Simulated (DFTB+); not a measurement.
# Energy and gradient calculation of C₆H₁₂

System: C₆H₁₂, SMILES C=CC(C)(C)C.
Method: DFTB2, R-SCC (DFTB+ 25.1).

The geometry comes from this level: GFN2-xTB.

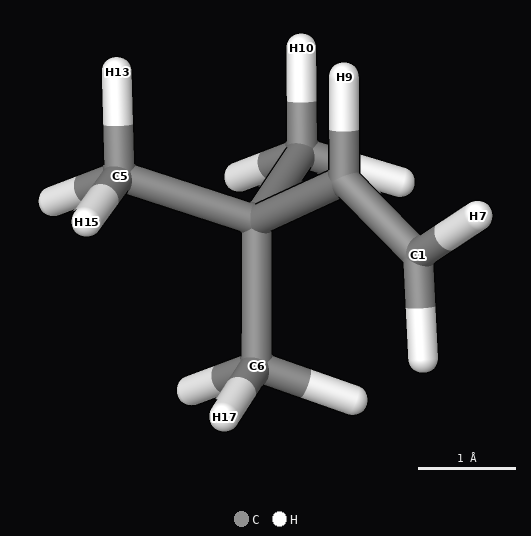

Figure 1. The structure (stick view, seen at a tilt; atoms are numbered from 1 in the order of the input). Bond lengths as drawn: C–C 1.32 to 1.53 Å and C–H 1.08 to 1.09 Å.

### The input (dftb_in.hsd)
```
# DFTB2 energy and gradient
Geometry = GenFormat {
  <<< "geo.gen"
}
Hamiltonian = DFTB {
  SCC = Yes
  SlaterKosterFiles = Type2FileNames {
    Prefix = "slakos/"
    Separator = ""
    Suffix = ".spl"
    LowerCaseTypeName = Yes
  }
  MaxAngularMomentum {
    C = "p"
    H = "s"
  }
  Charge = 0
  Filling = Fermi {
    Temperature [Kelvin] = 10
  }
}
Analysis {
  PrintForces = Yes
}
Options {
  WriteResultsTag = Yes
}
InputVersion = 25.1
```

### File geo.gen
```
18 C
C H
   1  1      1.146240     -1.349490      1.445480
   2  1      1.094040     -0.299620      0.648840
   3  1     -0.083210      0.176850     -0.162170
   4  1      0.320530      0.157500     -1.642390
   5  1     -0.398410      1.618760      0.258120
   6  1     -1.325890     -0.690590      0.034770
   7  2      2.046740     -1.602490      1.980700
   8  2      0.308570     -2.005350      1.606660
   9  2      1.976740      0.318260      0.531930
  10  2      1.193020      0.785000     -1.811990
  11  2     -0.494100      0.526700     -2.261570
  12  2      0.561830     -0.856050     -1.955560
  13  2      0.464010      2.262790      0.100330
  14  2     -1.230310      2.009540     -0.324020
  15  2     -0.666200      1.655600      1.311990
  16  2     -2.146510     -0.303630     -0.565500
  17  2     -1.634840     -0.688460      1.077280
  18  2     -1.132270     -1.715320     -0.272890
```

Run as:
```bash
dftb+ > run.log
```

### The program's output
```
|  DFTB+ development version (commit: a23bfb2)

Reading input file 'dftb_in.hsd'
Parser version: 14

--------------------------------------------------------------------------------
Reading SK-files:
./slakos/cc.spl
./slakos/ch.spl
./slakos/hh.spl
Done.

Processed input in HSD format written to 'dftb_pin.hsd'

Starting initialization...
--------------------------------------------------------------------------------
OpenMP threads:              1
Chosen random seed:          1219410919
Current stacksize:           unlimited
Mode:                        Static calculation
Self consistent charges:     Yes
SCC-tolerance:                 0.100000E-04
Max. scc iterations:                    100
Shell resolved Hubbard:      No
Spin polarisation:           No
Nr. of up electrons:            18.000000
Nr. of down electrons:          18.000000
Periodic boundaries:         No
Electronic solver:           Relatively robust
Mixer:                       Broyden mixer
Mixing parameter:                  0.200000
Nr. of chrg. vec. in memory:            100
Max. SCC-cycles:                        100
Electronic temperature:              0.316682E-04 H      0.861734E-03 eV
Initial charges:             Set automatically (system chrg:   0.000E+00)
Included shells:             C:  s, p
                             H:  s
Extra options:
                             Mulliken analysis
                             Force calculation
Force type                   original

--------------------------------------------------------------------------------

***  Geometry step: 0

 iSCC Total electronic   Diff electronic      SCC error
    1   -0.15077787E+02    0.00000000E+00    0.28985566E+00
    2   -0.15079760E+02   -0.15077787E+02    0.20898552E+00
    3   -0.15081482E+02   -0.19724353E-02    0.41020148E-01
    4   -0.15081547E+02   -0.17220782E-02    0.56536560E-02
    5   -0.15081548E+02   -0.64924792E-04    0.29746129E-02
    6   -0.15081548E+02   -0.10804914E-05    0.31890744E-03
    7   -0.15081548E+02   -0.32980596E-06    0.17479631E-04
    8   -0.15081548E+02   -0.77663156E-08    0.11060874E-04
    9   -0.15081548E+02   -0.39296566E-10    0.20859051E-05

Total Energy:                      -14.8165910936 H         -403.1800 eV
Extrapolated to 0K:                -14.8165910936 H         -403.1800 eV
Total Mermin free energy:          -14.8165910936 H         -403.1800 eV
Force related energy:              -14.8165910936 H         -403.1800 eV

--------------------------------------------------------------------------------
--------------------------------------------------------------------------------
SCC                                    +       0.01 ( 76.6%)       0.02 ( 85.0%)
--------------------------------------------------------------------------------
Missing                                +       0.00 ( 23.4%)       0.00 ( 15.0%)
Total                                  =       0.01 (100.0%)       0.02 (100.0%)
--------------------------------------------------------------------------------
```

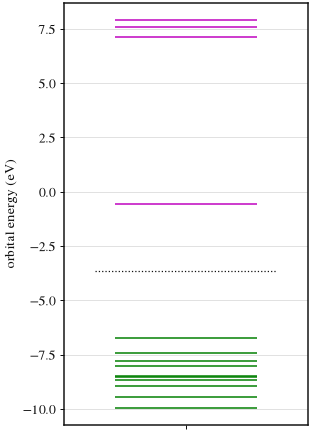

Figure 2. Orbital energies near the frontier; the dotted line parts filled from empty levels, and levels within 0.02 eV of each other stand side by side. Highest filled −6.72 eV, lowest empty −0.56 eV, 6.16 eV apart.

### Key numbers

```csv
quantity,value
outcome,converged
total energy,−14.816591 hartree
basis functions,36
largest force,0.765 eV/Å
HOMO,−6.72 eV
LUMO,−0.56 eV
dipole moment,0.39 D
hardware,"1 thread of AMD EPYC (Zen 3), 192 GiB of memory available, shared host"
peak memory,0.071 GiB
```

### Remarks

Settings chosen away from the usual ones: electronic_temperature.

Time and hardware: the DFTB+ run behind this (18 atoms in its input) took 0.08 s of wall time on one thread of AMD EPYC 7R43 (Zen 3). The machine was shared, so the time is rough.
